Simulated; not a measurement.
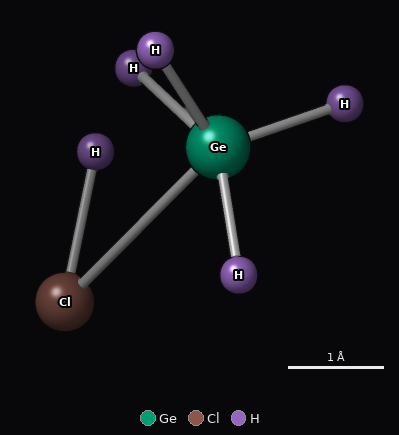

**Figure 1.** The starting structure (ball-and-stick view, seen at a tilt). Sticks mark near contacts.

# Run report: GeH₅Cl, molecular dynamics (part 1 of 4)

GeH₅Cl, computed with RKS revPBE-D4/def2-SVP.

It belongs to a series of runs on one base structure; here: dynamics from the highest image of the converged band.

### The input
```yaml
crystal:
  periodic: [false, false, false]
  atoms:
    - { symbol: Ge, position_ang: [-0.181815, 0.0, -0.125097] }
    - { symbol: Cl, position_ang: [-0.052838, 0.0, 2.576504] }
    - { symbol: H, position_ang: [1.355622, 0.0, 0.086438] }
    - { symbol: H, position_ang: [-0.607828, 1.310104, -0.838298] }
    - { symbol: H, position_ang: [-0.607828, -1.310104, -0.838298] }
    - { symbol: H, position_ang: [-1.830082, 0.0, 0.725623] }
    - { symbol: H, position_ang: [-1.326331, 0.0, 1.571126] }
basis:
  gaussian: { orbitals: def2-SVP }
hamiltonian:
  xc: revpbe
  dispersion: d4
md:
  timestep: 0.5
  n_steps: 200
  ensemble: nve
  temperature: 100.0
  initial_velocities: maxwell_boltzmann
  seed: 10548
```

Run as:
```bash
dft run input.yaml --threads 1 --pin off --max-ram 2048MiB --backend cpu --events-out ev --progress --plain --runs-dir out
```

### What the program printed
```
Engine: dft, x86_64-unknown-linux-gnu
Functional definition: revPBE
  parameter kappa = 1.245
  parameter beta = 0.06672455060314922
  exchange = pbe_x(kappa = kappa, mu = beta*pi^2/3)
  correlation = pbe_c(beta = beta)
836 factors; their error is unknown
mean field evaluation 1: about -69101.6605 eV, gradient 2.4e1 eV
mean field evaluation 2: about -69101.0837 eV, gradient 3.2e1 eV
mean field evaluation 4: about -69102.6024 eV, gradient 2.5e0 eV
mean field evaluation 8: about -69102.6158 eV, gradient 6.3e-2 eV
mean field evaluation 16: about -69102.5677 eV, gradient 2.0e-5 eV
mean field -69102.56770051 eV, -2539.4725235911 hartree, gradient 2.0e-5 eV, S^2 0.000000; 0 other end points of the search recorded, 0 dependent functions left out
the calculation of the forces begins
reference -69102.56773849 eV, -2539.4725249869 hartree; 27, 27 occupied and 48, 48 virtual orbitals, 836 factors
md step     0: t =     0.00 fs  T =   100.0 K  F+E_penalty+E_count = -69102.90583286 eV  E_kin = 0.064630 eV  conserved = -69102.84120286 eV  (26 SCF iters)
these checks for a lower state are left out or cut short: starts, cluster_reference, orbital_swaps, neighbouring_geometries, increment
836 factors; their error is unknown
mean field -69102.56692391 eV, -2539.4724950515 hartree, gradient 2.1e-5 eV, S^2 0.000000; 0 other end points of the search recorded, 0 dependent functions left out
the calculation of the forces begins
reference -69102.56696189 eV, -2539.4724964473 hartree; 27, 27 occupied and 48, 48 virtual orbitals, 836 factors
md step     1: t =     0.50 fs  T =    98.5 K  F+E_penalty+E_count = -69102.90484926 eV  E_kin = 0.063657 eV  conserved = -69102.84119188 eV  (27 SCF iters, 3 dispersion substeps)
[... from here on the SCF iterations and repeated set-up lines of each step are left out, up to the last step ...]
md step     2: t =     1.00 fs  T =    94.3 K  F+E_penalty+E_count = -69102.90210104 eV  E_kin = 0.060934 eV  conserved = -69102.84116681 eV  (27 SCF iters, 3 dispersion substeps)
md step     3: t =     1.50 fs  T =    88.0 K  F+E_penalty+E_count = -69102.89798475 eV  E_kin = 0.056853 eV  conserved = -69102.84113186 eV  (27 SCF iters, 3 dispersion substeps)
md step     4: t =     2.00 fs  T =    80.4 K  F+E_penalty+E_count = -69102.89305901 eV  E_kin = 0.051967 eV  conserved = -69102.84109240 eV  (27 SCF iters, 3 dispersion substeps)
md step     5: t =     2.50 fs  T =    72.6 K  F+E_penalty+E_count = -69102.88796183 eV  E_kin = 0.046908 eV  conserved = -69102.84105358 eV  (27 SCF iters, 3 dispersion substeps)
md step     6: t =     3.00 fs  T =    65.5 K  F+E_penalty+E_count = -69102.88332402 eV  E_kin = 0.042304 eV  conserved = -69102.84102046 eV  (27 SCF iters, 3 dispersion substeps)
md step     7: t =     3.50 fs  T =    59.9 K  F+E_penalty+E_count = -69102.87968817 eV  E_kin = 0.038691 eV  conserved = -69102.84099744 eV  (27 SCF iters, 3 dispersion substeps)
md step     8: t =     4.00 fs  T =    56.4 K  F+E_penalty+E_count = -69102.87744289 eV  E_kin = 0.036456 eV  conserved = -69102.84098658 eV  (27 SCF iters, 3 dispersion substeps)
md step     9: t =     4.50 fs  T =    55.4 K  F+E_penalty+E_count = -69102.87678419 eV  E_kin = 0.035795 eV  conserved = -69102.84098922 eV  (27 SCF iters, 3 dispersion substeps)
md step    10: t =     5.00 fs  T =    56.8 K  F+E_penalty+E_count = -69102.87770129 eV  E_kin = 0.036697 eV  conserved = -69102.84100408 eV  (27 SCF iters, 3 dispersion substeps)
md step    11: t =     5.50 fs  T =    60.3 K  F+E_penalty+E_count = -69102.87999375 eV  E_kin = 0.038965 eV  conserved = -69102.84102847 eV  (27 SCF iters, 3 dispersion substeps)
md step    12: t =     6.00 fs  T =    65.4 K  F+E_penalty+E_count = -69102.88331239 eV  E_kin = 0.042254 eV  conserved = -69102.84105840 eV  (26 SCF iters, 3 dispersion substeps)
md step    13: t =     6.50 fs  T =    71.4 K  F+E_penalty+E_count = -69102.88722016 eV  E_kin = 0.046130 eV  conserved = -69102.84108988 eV  (27 SCF iters, 3 dispersion substeps)
md step    14: t =     7.00 fs  T =    77.6 K  F+E_penalty+E_count = -69102.89126191 eV  E_kin = 0.050144 eV  conserved = -69102.84111781 eV  (27 SCF iters, 3 dispersion substeps)
md step    15: t =     7.50 fs  T =    83.4 K  F+E_penalty+E_count = -69102.89504065 eV  E_kin = 0.053903 eV  conserved = -69102.84113790 eV  (27 SCF iters, 3 dispersion substeps)
md step    16: t =     8.00 fs  T =    88.4 K  F+E_penalty+E_count = -69102.89828724 eV  E_kin = 0.057141 eV  conserved = -69102.84114628 eV  (27 SCF iters, 3 dispersion substeps)
md step    17: t =     8.50 fs  T =    92.5 K  F+E_penalty+E_count = -69102.90091952 eV  E_kin = 0.059779 eV  conserved = -69102.84114042 eV  (27 SCF iters, 3 dispersion substeps)
md step    18: t =     9.00 fs  T =    95.9 K  F+E_penalty+E_count = -69102.90308131 eV  E_kin = 0.061962 eV  conserved = -69102.84111938 eV  (27 SCF iters, 3 dispersion substeps)
md step    19: t =     9.50 fs  T =    99.1 K  F+E_penalty+E_count = -69102.90515446 eV  E_kin = 0.064070 eV  conserved = -69102.84108459 eV  (24 SCF iters, 3 dispersion substeps)
md step    20: t =    10.00 fs  T =   103.2 K  F+E_penalty+E_count = -69102.90773618 eV  E_kin = 0.066696 eV  conserved = -69102.84103976 eV  (27 SCF iters, 3 dispersion substeps)
md step    21: t =    10.50 fs  T =   109.2 K  F+E_penalty+E_count = -69102.91157961 eV  E_kin = 0.070589 eV  conserved = -69102.84099092 eV  (27 SCF iters, 3 dispersion substeps)
md step    22: t =    11.00 fs  T =   118.5 K  F+E_penalty+E_count = -69102.91750023 eV  E_kin = 0.076554 eV  conserved = -69102.84094576 eV  (27 SCF iters, 3 dispersion substeps)
md step    23: t =    11.50 fs  T =   132.1 K  F+E_penalty+E_count = -69102.92626060 eV  E_kin = 0.085349 eV  conserved = -69102.84091191 eV  (27 SCF iters, 3 dispersion substeps)
md step    24: t =    12.00 fs  T =   151.0 K  F+E_penalty+E_count = -69102.93845609 eV  E_kin = 0.097561 eV  conserved = -69102.84089513 eV  (26 SCF iters, 3 dispersion substeps)
md step    25: t =    12.50 fs  T =   175.7 K  F+E_penalty+E_count = -69102.95442812 eV  E_kin = 0.113530 eV  conserved = -69102.84089826 eV  (27 SCF iters, 3 dispersion substeps)
md step    26: t =    13.00 fs  T =   206.3 K  F+E_penalty+E_count = -69102.97422553 eV  E_kin = 0.133306 eV  conserved = -69102.84091965 eV  (27 SCF iters, 3 dispersion substeps)
md step    27: t =    13.50 fs  T =   242.4 K  F+E_penalty+E_count = -69102.99762595 eV  E_kin = 0.156673 eV  conserved = -69102.84095345 eV  (27 SCF iters, 3 dispersion substeps)
md step    28: t =    14.00 fs  T =   283.5 K  F+E_penalty+E_count = -69103.02421249 eV  E_kin = 0.183220 eV  conserved = -69102.84099225 eV  (27 SCF iters, 3 dispersion substeps)
md step    29: t =    14.50 fs  T =   328.7 K  F+E_penalty+E_count = -69103.05348513 eV  E_kin = 0.212457 eV  conserved = -69102.84102827 eV  (27 SCF iters, 3 dispersion substeps)
md step    30: t =    15.00 fs  T =   377.4 K  F+E_penalty+E_count = -69103.08498417 eV  E_kin = 0.243926 eV  conserved = -69102.84105812 eV  (27 SCF iters, 3 dispersion substeps)
md step    31: t =    15.50 fs  T =   429.0 K  F+E_penalty+E_count = -69103.11836850 eV  E_kin = 0.277281 eV  conserved = -69102.84108711 eV  (27 SCF iters, 3 dispersion substeps)
md step    32: t =    16.00 fs  T =   483.1 K  F+E_penalty+E_count = -69103.15335569 eV  E_kin = 0.312227 eV  conserved = -69102.84112910 eV  (27 SCF iters, 3 dispersion substeps)
md step    33: t =    16.50 fs  T =   538.9 K  F+E_penalty+E_count = -69103.18946960 eV  E_kin = 0.348273 eV  conserved = -69102.84119676 eV  (27 SCF iters, 3 dispersion substeps)
md step    34: t =    17.00 fs  T =   594.9 K  F+E_penalty+E_count = -69103.22578489 eV  E_kin = 0.384505 eV  conserved = -69102.84127963 eV  (27 SCF iters, 3 dispersion substeps)
md step    35: t =    17.50 fs  T =   649.5 K  F+E_penalty+E_count = -69103.26108920 eV  E_kin = 0.419754 eV  conserved = -69102.84133480 eV  (27 SCF iters, 3 dispersion substeps)
md step    36: t =    18.00 fs  T =   701.4 K  F+E_penalty+E_count = -69103.29461687 eV  E_kin = 0.453309 eV  conserved = -69102.84130784 eV  (27 SCF iters, 3 dispersion substeps)
md step    37: t =    18.50 fs  T =   751.6 K  F+E_penalty+E_count = -69103.32692009 eV  E_kin = 0.485743 eV  conserved = -69102.84117680 eV  (24 SCF iters, 3 dispersion substeps)
md step    38: t =    19.00 fs  T =   803.3 K  F+E_penalty+E_count = -69103.36014025 eV  E_kin = 0.519145 eV  conserved = -69102.84099484 eV  (26 SCF iters, 3 dispersion substeps)
md step    39: t =    19.50 fs  T =   860.6 K  F+E_penalty+E_count = -69103.39711821 eV  E_kin = 0.556237 eV  conserved = -69102.84088074 eV  (26 SCF iters, 3 dispersion substeps)
md step    40: t =    20.00 fs  T =   926.3 K  F+E_penalty+E_count = -69103.43959965 eV  E_kin = 0.598670 eV  conserved = -69102.84092962 eV  (27 SCF iters, 3 dispersion substeps)
md step    41: t =    20.50 fs  T =   999.1 K  F+E_penalty+E_count = -69103.48683831 eV  E_kin = 0.645711 eV  conserved = -69102.84112693 eV  (27 SCF iters, 3 dispersion substeps)
md step    42: t =    21.00 fs  T =  1074.6 K  F+E_penalty+E_count = -69103.53585492 eV  E_kin = 0.694503 eV  conserved = -69102.84135223 eV  (27 SCF iters, 3 dispersion substeps)
md step    43: t =    21.50 fs  T =  1147.7 K  F+E_penalty+E_count = -69103.58321785 eV  E_kin = 0.741732 eV  conserved = -69102.84148594 eV  (27 SCF iters, 3 dispersion substeps)
md step    44: t =    22.00 fs  T =  1215.2 K  F+E_penalty+E_count = -69103.62686192 eV  E_kin = 0.785373 eV  conserved = -69102.84148911 eV  (27 SCF iters, 3 dispersion substeps)
md step    45: t =    22.50 fs  T =  1277.0 K  F+E_penalty+E_count = -69103.66670174 eV  E_kin = 0.825299 eV  conserved = -69102.84140304 eV  (27 SCF iters, 3 dispersion substeps)
md step    46: t =    23.00 fs  T =  1334.8 K  F+E_penalty+E_count = -69103.70397232 eV  E_kin = 0.862675 eV  conserved = -69102.84129717 eV  (27 SCF iters, 3 dispersion substeps)
md step    47: t =    23.50 fs  T =  1390.9 K  F+E_penalty+E_count = -69103.74013258 eV  E_kin = 0.898910 eV  conserved = -69102.84122275 eV  (27 SCF iters, 3 dispersion substeps)
md step    48: t =    24.00 fs  T =  1446.6 K  F+E_penalty+E_count = -69103.77616194 eV  E_kin = 0.934961 eV  conserved = -69102.84120117 eV  (27 SCF iters, 3 dispersion substeps)
md step    49: t =    24.50 fs  T =  1502.6 K  F+E_penalty+E_count = -69103.81235997 eV  E_kin = 0.971115 eV  conserved = -69102.84124517 eV  (27 SCF iters, 3 dispersion substeps)
md step    50: t =    25.00 fs  T =  1557.8 K  F+E_penalty+E_count = -69103.84819021 eV  E_kin = 1.006832 eV  conserved = -69102.84135783 eV  (27 SCF iters, 3 dispersion substeps)
md step    51: t =    25.50 fs  T =  1610.1 K  F+E_penalty+E_count = -69103.88209360 eV  E_kin = 1.040585 eV  conserved = -69102.84150870 eV  (26 SCF iters, 3 dispersion substeps)
md step    52: t =    26.00 fs  T =  1655.9 K  F+E_penalty+E_count = -69103.91184727 eV  E_kin = 1.070232 eV  conserved = -69102.84161519 eV  (26 SCF iters, 3 dispersion substeps)
md step    53: t =    26.50 fs  T =  1693.2 K  F+E_penalty+E_count = -69103.93587724 eV  E_kin = 1.094302 eV  conserved = -69102.84157499 eV  (26 SCF iters, 3 dispersion substeps)
md step    54: t =    27.00 fs  T =  1722.9 K  F+E_penalty+E_count = -69103.95488209 eV  E_kin = 1.113532 eV  conserved = -69102.84135011 eV  (26 SCF iters, 3 dispersion substeps)
md step    55: t =    27.50 fs  T =  1750.4 K  F+E_penalty+E_count = -69103.97235292 eV  E_kin = 1.131309 eV  conserved = -69102.84104422 eV  (26 SCF iters, 3 dispersion substeps)
md step    56: t =    28.00 fs  T =  1782.6 K  F+E_penalty+E_count = -69103.99293237 eV  E_kin = 1.152068 eV  conserved = -69102.84086405 eV  (24 SCF iters, 3 dispersion substeps)
md step    57: t =    28.50 fs  T =  1823.3 K  F+E_penalty+E_count = -69104.01931624 eV  E_kin = 1.178369 eV  conserved = -69102.84094677 eV  (27 SCF iters, 3 dispersion substeps)
md step    58: t =    29.00 fs  T =  1870.7 K  F+E_penalty+E_count = -69104.05024683 eV  E_kin = 1.209025 eV  conserved = -69102.84122153 eV  (26 SCF iters, 3 dispersion substeps)
md step    59: t =    29.50 fs  T =  1918.7 K  F+E_penalty+E_count = -69104.08154818 eV  E_kin = 1.240067 eV  conserved = -69102.84148133 eV  (26 SCF iters, 3 dispersion substeps)
md step    60: t =    30.00 fs  T =  1961.4 K  F+E_penalty+E_count = -69104.10919564 eV  E_kin = 1.267626 eV  conserved = -69102.84157011 eV  (26 SCF iters, 3 dispersion substeps)
md step    61: t =    30.50 fs  T =  1996.3 K  F+E_penalty+E_count = -69104.13170467 eV  E_kin = 1.290225 eV  conserved = -69102.84147962 eV  (26 SCF iters, 3 dispersion substeps)
md step    62: t =    31.00 fs  T =  2025.4 K  F+E_penalty+E_count = -69104.15033714 eV  E_kin = 1.309035 eV  conserved = -69102.84130186 eV  (27 SCF iters, 3 dispersion substeps)
md step    63: t =    31.50 fs  T =  2052.6 K  F+E_penalty+E_count = -69104.16770523 eV  E_kin = 1.326564 eV  conserved = -69102.84114118 eV  (25 SCF iters, 3 dispersion substeps)
md step    64: t =    32.00 fs  T =  2081.2 K  F+E_penalty+E_count = -69104.18616306 eV  E_kin = 1.345100 eV  conserved = -69102.84106283 eV  (25 SCF iters, 3 dispersion substeps)
md step    65: t =    32.50 fs  T =  2113.2 K  F+E_penalty+E_count = -69104.20685502 eV  E_kin = 1.365763 eV  conserved = -69102.84109245 eV  (24 SCF iters, 3 dispersion substeps)
md step    66: t =    33.00 fs  T =  2147.8 K  F+E_penalty+E_count = -69104.22936417 eV  E_kin = 1.388140 eV  conserved = -69102.84122412 eV  (25 SCF iters, 3 dispersion substeps)
md step    67: t =    33.50 fs  T =  2182.2 K  F+E_penalty+E_count = -69104.25175548 eV  E_kin = 1.410351 eV  conserved = -69102.84140467 eV  (24 SCF iters, 3 dispersion substeps)
md step    68: t =    34.00 fs  T =  2212.3 K  F+E_penalty+E_count = -69104.27133160 eV  E_kin = 1.429803 eV  conserved = -69102.84152879 eV  (25 SCF iters, 3 dispersion substeps)
md step    69: t =    34.50 fs  T =  2235.5 K  F+E_penalty+E_count = -69104.28628162 eV  E_kin = 1.444798 eV  conserved = -69102.84148344 eV  (25 SCF iters, 3 dispersion substeps)
md step    70: t =    35.00 fs  T =  2253.1 K  F+E_penalty+E_count = -69104.29742489 eV  E_kin = 1.456183 eV  conserved = -69102.84124194 eV  (25 SCF iters, 3 dispersion substeps)
md step    71: t =    35.50 fs  T =  2270.7 K  F+E_penalty+E_count = -69104.30852432 eV  E_kin = 1.467585 eV  conserved = -69102.84093933 eV  (25 SCF iters, 3 dispersion substeps)
md step    72: t =    36.00 fs  T =  2295.2 K  F+E_penalty+E_count = -69104.32418328 eV  E_kin = 1.483381 eV  conserved = -69102.84080271 eV  (25 SCF iters, 3 dispersion substeps)
md step    73: t =    36.50 fs  T =  2329.4 K  F+E_penalty+E_count = -69104.34646127 eV  E_kin = 1.505512 eV  conserved = -69102.84094961 eV  (25 SCF iters, 3 dispersion substeps)
md step    74: t =    37.00 fs  T =  2370.2 K  F+E_penalty+E_count = -69104.37315675 eV  E_kin = 1.531891 eV  conserved = -69102.84126547 eV  (25 SCF iters, 3 dispersion substeps)
md step    75: t =    37.50 fs  T =  2410.6 K  F+E_penalty+E_count = -69104.39947918 eV  E_kin = 1.557959 eV  conserved = -69102.84152032 eV  (26 SCF iters, 3 dispersion substeps)
md step    76: t =    38.00 fs  T =  2444.5 K  F+E_penalty+E_count = -69104.42146592 eV  E_kin = 1.579892 eV  conserved = -69102.84157369 eV  (24 SCF iters, 3 dispersion substeps)
md step    77: t =    38.50 fs  T =  2470.6 K  F+E_penalty+E_count = -69104.43817231 eV  E_kin = 1.596725 eV  conserved = -69102.84144721 eV  (24 SCF iters, 3 dispersion substeps)
md step    78: t =    39.00 fs  T =  2491.4 K  F+E_penalty+E_count = -69104.45144645 eV  E_kin = 1.610194 eV  conserved = -69102.84125286 eV  (24 SCF iters, 3 dispersion substeps)
md step    79: t =    39.50 fs  T =  2511.4 K  F+E_penalty+E_count = -69104.46422816 eV  E_kin = 1.623126 eV  conserved = -69102.84110174 eV  (23 SCF iters, 3 dispersion substeps)
md step    80: t =    40.00 fs  T =  2534.1 K  F+E_penalty+E_count = -69104.47882392 eV  E_kin = 1.637765 eV  conserved = -69102.84105936 eV  (24 SCF iters, 3 dispersion substeps)
md step    81: t =    40.50 fs  T =  2560.4 K  F+E_penalty+E_count = -69104.49591720 eV  E_kin = 1.654775 eV  conserved = -69102.84114180 eV  (23 SCF iters, 3 dispersion substeps)
md step    82: t =    41.00 fs  T =  2588.6 K  F+E_penalty+E_count = -69104.51431495 eV  E_kin = 1.672996 eV  conserved = -69102.84131912 eV  (24 SCF iters, 3 dispersion substeps)
md step    83: t =    41.50 fs  T =  2614.7 K  F+E_penalty+E_count = -69104.53138377 eV  E_kin = 1.689877 eV  conserved = -69102.84150708 eV  (24 SCF iters, 3 dispersion substeps)
md step    84: t =    42.00 fs  T =  2634.6 K  F+E_penalty+E_count = -69104.54435496 eV  E_kin = 1.702772 eV  conserved = -69102.84158288 eV  (24 SCF iters, 3 dispersion substeps)
md step    85: t =    42.50 fs  T =  2647.0 K  F+E_penalty+E_count = -69104.55223118 eV  E_kin = 1.710777 eV  conserved = -69102.84145424 eV  (24 SCF iters, 3 dispersion substeps)
md step    86: t =    43.00 fs  T =  2655.1 K  F+E_penalty+E_count = -69104.55714277 eV  E_kin = 1.715984 eV  conserved = -69102.84115835 eV  (24 SCF iters, 3 dispersion substeps)
md step    87: t =    43.50 fs  T =  2665.6 K  F+E_penalty+E_count = -69104.56368120 eV  E_kin = 1.722792 eV  conserved = -69102.84088936 eV  (23 SCF iters, 3 dispersion substeps)
md step    88: t =    44.00 fs  T =  2684.6 K  F+E_penalty+E_count = -69104.57592960 eV  E_kin = 1.735065 eV  conserved = -69102.84086436 eV  (23 SCF iters, 3 dispersion substeps)
md step    89: t =    44.50 fs  T =  2712.6 K  F+E_penalty+E_count = -69104.59426753 eV  E_kin = 1.753154 eV  conserved = -69102.84111353 eV  (24 SCF iters, 3 dispersion substeps)
md step    90: t =    45.00 fs  T =  2744.1 K  F+E_penalty+E_count = -69104.61493374 eV  E_kin = 1.773486 eV  conserved = -69102.84144736 eV  (24 SCF iters, 3 dispersion substeps)
md step    91: t =    45.50 fs  T =  2771.4 K  F+E_penalty+E_count = -69104.63280192 eV  E_kin = 1.791156 eV  conserved = -69102.84164546 eV  (23 SCF iters, 3 dispersion substeps)
md step    92: t =    46.00 fs  T =  2789.9 K  F+E_penalty+E_count = -69104.64471000 eV  E_kin = 1.803081 eV  conserved = -69102.84162850 eV  (24 SCF iters, 3 dispersion substeps)
md step    93: t =    46.50 fs  T =  2799.5 K  F+E_penalty+E_count = -69104.65076621 eV  E_kin = 1.809301 eV  conserved = -69102.84146552 eV  (23 SCF iters, 3 dispersion substeps)
md step    94: t =    47.00 fs  T =  2803.8 K  F+E_penalty+E_count = -69104.65338851 eV  E_kin = 1.812109 eV  conserved = -69102.84127945 eV  (24 SCF iters, 3 dispersion substeps)
md step    95: t =    47.50 fs  T =  2807.1 K  F+E_penalty+E_count = -69104.65541693 eV  E_kin = 1.814248 eV  conserved = -69102.84116908 eV  (23 SCF iters, 3 dispersion substeps)
md step    96: t =    48.00 fs  T =  2812.0 K  F+E_penalty+E_count = -69104.65856027 eV  E_kin = 1.817377 eV  conserved = -69102.84118293 eV  (23 SCF iters, 3 dispersion substeps)
md step    97: t =    48.50 fs  T =  2818.1 K  F+E_penalty+E_count = -69104.66264688 eV  E_kin = 1.821329 eV  conserved = -69102.84131779 eV  (24 SCF iters, 3 dispersion substeps)
md step    98: t =    49.00 fs  T =  2822.5 K  F+E_penalty+E_count = -69104.66566793 eV  E_kin = 1.824151 eV  conserved = -69102.84151741 eV  (24 SCF iters, 3 dispersion substeps)
md step    99: t =    49.50 fs  T =  2820.6 K  F+E_penalty+E_count = -69104.66465667 eV  E_kin = 1.822983 eV  conserved = -69102.84167318 eV  (22 SCF iters, 3 dispersion substeps)
md step   100: t =    50.00 fs  T =  2809.4 K  F+E_penalty+E_count = -69104.65739005 eV  E_kin = 1.815726 eV  conserved = -69102.84166448 eV  (23 SCF iters, 3 dispersion substeps)
md step   101: t =    50.50 fs  T =  2789.4 K  F+E_penalty+E_count = -69104.64422898 eV  E_kin = 1.802783 eV  conserved = -69102.84144561 eV  (23 SCF iters, 3 dispersion substeps)
```

Timing: the revPBE-D4/def2-SVP dynamics run behind this (7 atoms in its input) needed 5.8 min of wall time on one thread of Intel Xeon Platinum 8259CL (Skylake/Cascade Lake), with a peak memory of 0.17 GiB. The host was shared, so the time is rough. The program was a development build.
